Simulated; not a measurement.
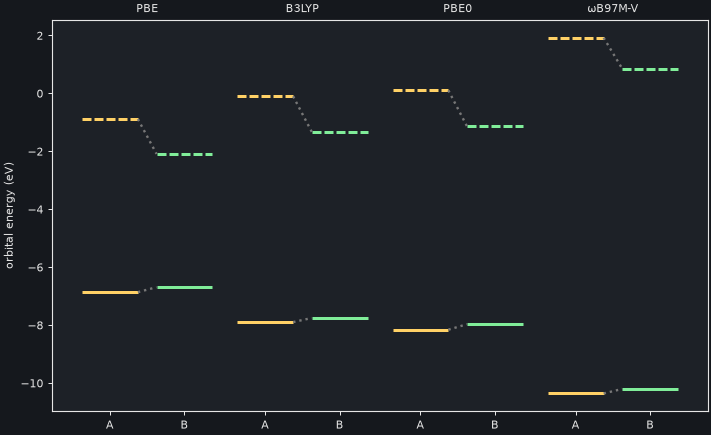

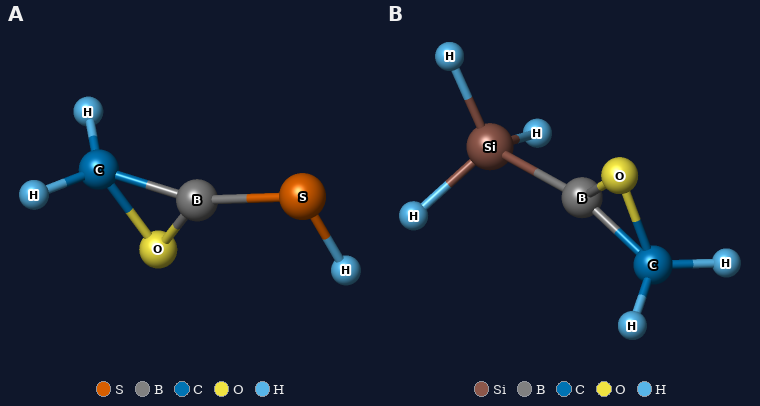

One change: A, CH₃BOS (SMILES SB1CO1), becomes B, CH₅BOSi (SMILES [SiH3]B1CO1). SH on B is replaced by SiH₃. HOMO (solid) and LUMO (dashed) computed in def2-TZVPP at PBE0-D4/def2-TZVP geometries, both minima by their frequencies, gas phase. Empty levels above zero depend strongly on the basis.

### What does the change do to HOMO and LUMO?

PBE: the HOMO rises by 0.17 eV, the LUMO falls by 1.20 eV, and the separation goes from 5.98 to 4.60 eV. B3LYP: the HOMO rises by 0.14 eV, the LUMO falls by 1.23 eV, and the separation goes from 7.80 to 6.42 eV. PBE0: the HOMO rises by 0.19 eV, the LUMO falls by 1.25 eV, and the separation goes from 8.26 to 6.83 eV. ωB97M-V: the HOMO rises by 0.16 eV, the LUMO falls by 1.07 eV, and the separation goes from 12.28 to 11.05 eV.

### Do the functionals agree on the effect?

They agree on the direction for both levels; the HOMO shift lies between 0.14 and 0.19 eV and the LUMO shift between −1.25 and −1.07 eV, while the separations themselves differ by up to 6.5 eV between functionals.
